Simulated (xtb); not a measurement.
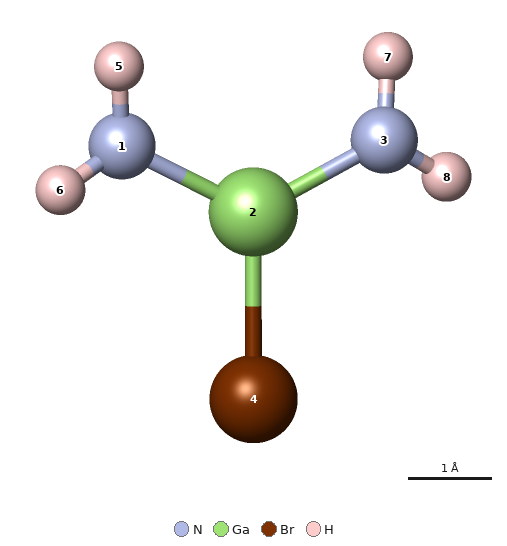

Figure 1. The starting structure (ball-and-stick view, seen at a tilt; atoms are numbered from 1 in the order of the input). Sticks mark near contacts.

## Run report: GaN₂H₄Br, geometry relaxation (part 1 of 2)

System: GaN₂H₄Br.
Method: GFN2-xTB (xtb 6.7.1).

The geometry comes from this level: GFN2-xTB.

## What the program printed
```
* xtb version 6.7.1
   ID    Z sym.   atoms
    1    7 n      1, 3
    2   31 ga     2
    3   35 br     4
    4    1 h      5-8

           -------------------------------------------------
          |                Calculation Setup                |
           -------------------------------------------------

          program call               : xtb struc.tmol --gfn 2 --opt vtight -I xcontrol -P 1
          coordinate file            : struc.tmol
          omp threads                :                     1

           -------------------------------------------------
          |                 G F N 2 - x T B                 |
           -------------------------------------------------

      * Hamiltonian:
        H0-scaling (s, p, d)           1.850000    2.230000    2.230000
        zeta-weighting                 0.500000
      * Dispersion:
        s8                             2.700000
        a1                             0.520000
        a2                             5.000000
        s9                             5.000000
      * Repulsion:
        kExp                           1.500000    1.000000
        rExp                           1.000000
      * Coulomb:
        alpha                          2.000000
        third order                    shell-resolved
        anisotropic                    true
        a3                             3.000000
        a5                             4.000000
        cn-shift                       1.200000
        cn-exp                         4.000000
        max-rad                        5.000000

          ...................................................
          :                      SETUP                      :
          :.................................................:
          :  # basis functions                  32          :
          :  # atomic orbitals                  30          :
          :  # shells                           14          :
          :  # electrons                        24          :
          :  max. iterations                   250          :
          :  Hamiltonian                  GFN2-xTB          :
          :  restarted?                      false          :
          :  GBSA solvation                  false          :
          :  PC potential                    false          :
          :  electronic temp.          300.0000000     K    :
          :  accuracy                    1.0000000          :
          :  -> integral cutoff          0.2500000E+02      :
          :  -> integral neglect         0.1000000E-07      :
          :  -> SCF convergence          0.1000000E-05 Eh   :
          :  -> wf. convergence          0.1000000E-03 e    :
          :  Broyden damping             0.4000000          :
          :  net charge                          0          :
          :  unpaired electrons                  0          :
          ...................................................

 iter      E             dE          RMSdq      gap      omega  full diag
   1    -13.2806665 -0.132807E+02  0.127E+01    3.48       0.0  T
   2    -13.3208101 -0.401436E-01  0.710E+00    4.27       1.0  T
   3    -13.3247744 -0.396429E-02  0.394E+00    3.87       1.0  T
   4    -13.3271625 -0.238810E-02  0.947E-01    3.90       1.0  T
   5    -13.3275530 -0.390567E-03  0.644E-01    3.91       1.0  T
   6    -13.3278519 -0.298814E-03  0.560E-01    3.94       1.0  T
   7    -13.3279594 -0.107538E-03  0.292E-01    3.89       1.0  T
   8    -13.3280343 -0.748677E-04  0.989E-02    3.90       1.0  T
   9    -13.3280546 -0.203655E-04  0.112E-02    3.88       3.2  T
  10    -13.3280549 -0.254378E-06  0.465E-03    3.88       7.6  T
  11    -13.3280549  0.694247E-08  0.399E-03    3.88       8.9  T
  12    -13.3280549 -0.268261E-07  0.140E-03    3.88      25.3  T
  13    -13.3280549 -0.143724E-08  0.214E-04    3.88     165.0  T
  14    -13.3280549 -0.192255E-10  0.290E-05    3.88    1219.0  T

   *** convergence criteria satisfied after 14 iterations ***

         #    Occupation            Energy/Eh            Energy/eV
      -------------------------------------------------------------
         1        2.0000           -0.8433348             -22.9483
       ...           ...                  ...                  ...
         6        2.0000           -0.5311968             -14.4546
         7        2.0000           -0.4787888             -13.0285
         8        2.0000           -0.4539227             -12.3519
         9        2.0000           -0.4369935             -11.8912
        10        2.0000           -0.4350737             -11.8390
        11        2.0000           -0.4141056             -11.2684
        12        2.0000           -0.4124680             -11.2238 (HOMO)
        13                         -0.2697464              -7.3402 (LUMO)
        14                         -0.1195780              -3.2539
        15                         -0.0153371              -0.4173
        16                         -0.0017048              -0.0464
        17                          0.0210702               0.5733
       ...                                ...                  ...
        30                          2.4281501              66.0733
      -------------------------------------------------------------
                  HL-Gap            0.1427216 Eh            3.8837 eV
             Fermi-level           -0.3411072 Eh           -9.2820 eV

 SCC (total)                   0 d,  0 h,  0 min,  0.012 sec
 SCC setup                      ...        0 min,  0.000 sec (  1.096%)
 Dispersion                     ...        0 min,  0.000 sec (  0.454%)
 classical contributions        ...        0 min,  0.000 sec (  0.170%)
 integral evaluation            ...        0 min,  0.002 sec ( 14.051%)
 iterations                     ...        0 min,  0.007 sec ( 56.032%)
 molecular gradient             ...        0 min,  0.003 sec ( 26.438%)
 printout                       ...        0 min,  0.000 sec (  1.574%)

         :::::::::::::::::::::::::::::::::::::::::::::::::::::
         ::                     SUMMARY                     ::
         :::::::::::::::::::::::::::::::::::::::::::::::::::::
         :: total energy             -13.234246419881 Eh    ::
         :: gradient norm              0.000784096012 Eh/a0 ::
         :: HOMO-LUMO gap              3.883652307104 eV    ::
         ::.................................................::
         :: SCC energy               -13.328048890285 Eh    ::
         :: -> isotropic ES            0.040249977267 Eh    ::
         :: -> anisotropic ES         -0.002394236651 Eh    ::
         :: -> anisotropic XC         -0.011873953740 Eh    ::
         :: -> dispersion             -0.004413130725 Eh    ::
         :: repulsion energy           0.093802470403 Eh    ::
         :: add. restraining           0.000000000000 Eh    ::
         :: total charge               0.000000000000 e     ::
         :::::::::::::::::::::::::::::::::::::::::::::::::::::

      -----------------------------------------------------------
     |                   =====================                   |
     |                        A N C O P T                        |
     |                   =====================                   |
     |               Approximate Normal Coordinate               |
     |                Rational Function Optimizer                |
      -----------------------------------------------------------
      -----------------------------------------------------------
     |                   =====================                   |
     |                        A N C O P T                        |
     |                   =====================                   |
     |               Approximate Normal Coordinate               |
     |                Rational Function Optimizer                |
      -----------------------------------------------------------

          ...................................................
          :                      SETUP                      :
          :.................................................:
          :   optimization level         verytight          :
          :   max. optcycles                   200          :
          :   ANC micro-cycles                  20          :
          :   degrees of freedom                18          :
          :.................................................:
          :   RF solver                   davidson          :
          :   write xtbopt.log                true          :
          :   linear?                        false          :
          :   energy convergence         0.1000000E-06 Eh   :
          :   grad. convergence          0.2000000E-03 Eh/α :
          :   maxmium RF displ.          1.0000000          :
          :   Hlow (freq-cutoff)         0.1000000E-01      :
          :   Hmax (freq-cutoff)         5.0000000          :
          :   S6 in model hess.         20.0000000          :
          ...................................................

generating ANC from exact Hessian ...
Using Lindh-Hessian (1995)
 Shifting diagonal of input Hessian by    8.6824366098844970E-003
 Lowest  eigenvalues of input Hessian
    0.000000    0.000000    0.000000    0.000000    0.000000    0.000000
    0.010000    0.012479    0.012993    0.017481    0.018719    0.048161
    0.069556    0.079203    0.087720    0.104238    0.241559    0.243391
 Highest eigenvalues
    0.425811    0.597826    1.253146    1.318363    1.338519    1.403913

........................................................................
.............................. CYCLE    1 ..............................
........................................................................

 iter      E             dE          RMSdq      gap      omega  full diag
   1    -13.3280549 -0.133281E+02  0.102E-05    3.88       0.0  T
   2    -13.3280549 -0.355271E-13  0.789E-06    3.88    4478.6  T
   3    -13.3280549 -0.177636E-13  0.389E-06    3.88    9088.4  T
     SCC iter.                  ...        0 min,  0.002 sec
     gradient                   ...        0 min,  0.003 sec
 * total energy  :   -13.2342464 Eh     change       -0.6039613E-12 Eh
   gradient norm :     0.0007841 Eh/α   predicted     0.0000000E+00 (-100.00%)
   displ. norm   :     0.0062680 α      lambda       -0.1217530E-05
   maximum displ.:     0.0039023 α      in ANC's #5, #4, #7, ...

........................................................................
.............................. CYCLE    2 ..............................
........................................................................

 iter      E             dE          RMSdq      gap      omega  full diag
   1    -13.3277770 -0.133278E+02  0.144E-02    3.88       0.0  T
   2    -13.3277770 -0.785642E-07  0.930E-03    3.88       3.8  T
   3    -13.3277771 -0.773429E-08  0.530E-03    3.88       6.7  T
   4    -13.3277771 -0.351450E-08  0.150E-03    3.88      23.6  T
   5    -13.3277771 -0.452932E-09  0.114E-03    3.88      30.9  T
   6    -13.3277771 -0.765713E-09  0.623E-04    3.88      56.8  T
   7    -13.3277771 -0.350067E-09  0.154E-04    3.88     229.1  T
     SCC iter.                  ...        0 min,  0.003 sec
     gradient                   ...        0 min,  0.003 sec
 * total energy  :   -13.2342473 Eh     change       -0.9257690E-06 Eh
   gradient norm :     0.0003257 Eh/α   predicted    -0.6096459E-06 ( -34.15%)
   displ. norm   :     0.0072566 α      lambda       -0.6195013E-06
   maximum displ.:     0.0035494 α      in ANC's #5, #4, #7, ...

........................................................................
.............................. CYCLE    3 ..............................
........................................................................

 iter      E             dE          RMSdq      gap      omega  full diag
   1    -13.3277447 -0.133277E+02  0.102E-02    3.89       0.0  T
   2    -13.3277448 -0.123158E-06  0.814E-03    3.89       4.3  T
   3    -13.3277448 -0.108770E-07  0.513E-03    3.89       6.9  T
   4    -13.3277448 -0.368522E-08  0.150E-03    3.89      23.6  T
   5    -13.3277448 -0.895808E-09  0.946E-04    3.89      37.4  T
   6    -13.3277448 -0.667251E-09  0.655E-04    3.89      54.0  T
     SCC iter.                  ...        0 min,  0.003 sec
     gradient                   ...        0 min,  0.004 sec
 * total energy  :   -13.2342477 Eh     change       -0.3753926E-06 Eh
   gradient norm :     0.0005284 Eh/α   predicted    -0.3115190E-06 ( -17.02%)
   displ. norm   :     0.0073369 α      lambda       -0.5027246E-06
   maximum displ.:     0.0043560 α      in ANC's #4, #5, #7, ...

........................................................................
.............................. CYCLE    4 ..............................
........................................................................

 iter      E             dE          RMSdq      gap      omega  full diag
   1    -13.3277896 -0.133278E+02  0.126E-02    3.88       0.0  T
   2    -13.3277896 -0.620084E-07  0.105E-02    3.88       3.4  T
   3    -13.3277896 -0.786235E-08  0.634E-03    3.88       5.6  T
   4    -13.3277896 -0.228715E-08  0.117E-03    3.88      30.3  T
   5    -13.3277896 -0.258789E-09  0.721E-04    3.88      49.1  T
   6    -13.3277896 -0.270466E-09  0.451E-04    3.88      78.5  T
     SCC iter.                  ...        0 min,  0.003 sec
     gradient                   ...        0 min,  0.004 sec
 * total energy  :   -13.2342482 Eh     change       -0.5170223E-06 Eh
   gradient norm :     0.0002331 Eh/α   predicted    -0.2500609E-06 ( -51.63%)
   displ. norm   :     0.0069948 α      lambda       -0.1978124E-06
   maximum displ.:     0.0044870 α      in ANC's #5, #4, #3, ...

........................................................................
.............................. CYCLE    5 ..............................
........................................................................

 iter      E             dE          RMSdq      gap      omega  full diag
   1    -13.3278256 -0.133278E+02  0.148E-02    3.88       0.0  T
   2    -13.3278256 -0.228975E-07  0.887E-03    3.88       4.0  T
   3    -13.3278256 -0.162279E-08  0.364E-03    3.88       9.7  T
   4    -13.3278257 -0.457977E-08  0.114E-03    3.88      31.0  T
   5    -13.3278257 -0.546175E-09  0.546E-04    3.88      64.8  T
   6    -13.3278257 -0.158961E-09  0.278E-04    3.88     127.3  T
     SCC iter.                  ...        0 min,  0.003 sec
     gradient                   ...        0 min,  0.004 sec
 * total energy  :   -13.2342484 Eh     change       -0.1226222E-06 Eh
   gradient norm :     0.0000417 Eh/α   predicted    -0.9797448E-07 ( -20.10%)
   displ. norm   :     0.0020669 α      lambda       -0.3208041E-07
   maximum displ.:     0.0018120 α      in ANC's #1, #4, #5, ...

........................................................................
.............................. CYCLE    6 ..............................
........................................................................
```

Cost: the xtb run behind this (8 atoms in its input) took 0.14 s of wall time on one thread of Intel Xeon at 2.5 GHz (Skylake/Cascade Lake). Launch command: `xtb struc.tmol --gfn 2 --opt vtight -I xcontrol -P 1 | tee run.log`. The host was shared, so the time is rough.
